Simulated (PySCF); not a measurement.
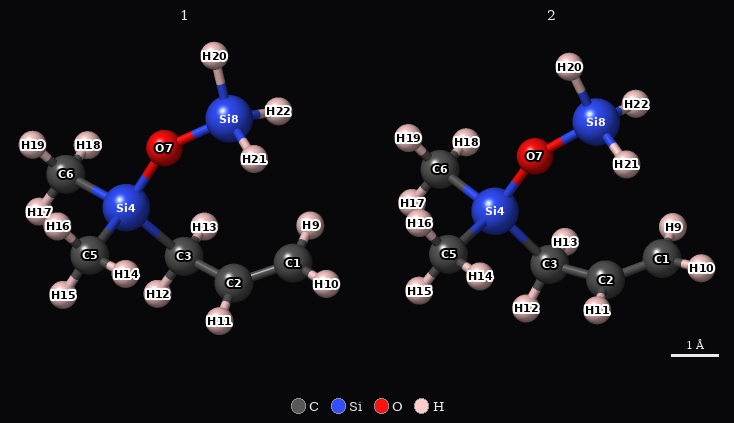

Two geometries of C5H14OSi2, drawn at one scale. One is the start of a relaxation, the other its converged end. The picture is a ball-and-stick view, seen at a tilt.

Computed with PBE0-D3(BJ)/def2-SVP geometry optimisation, gas phase (PySCF). 

> Which geometry has the lower energy?

Structure 1 is the relaxed one. The start comes from GFN2-xTB. Its atoms were then displaced at random by about 0.01 Å. Over 11 geometry steps the energy falls by 0.281 eV. H12 moves most after the best rigid fit: 0.47 Å. By element the largest moves are H 0.47 Å, C 0.25 Å, O 0.21 Å, Si 0.10 Å. Among the contacts that change: Si8–H21 1.445 → 1.494 Å, Si4–C5 1.912 → 1.871 Å, C1–C2 1.307 → 1.337 Å, Si4–O7 1.638 → 1.666 Å. Bond angles that change, for instance: Si4–O7–Si8 157.1° → 149.9°, O7–Si8–H20 103.5° → 108.0°, H20–Si8–H22 112.5° → 108.4°. The run took 6.8 min on 1 thread of Arm Neoverse N1 (shared host).
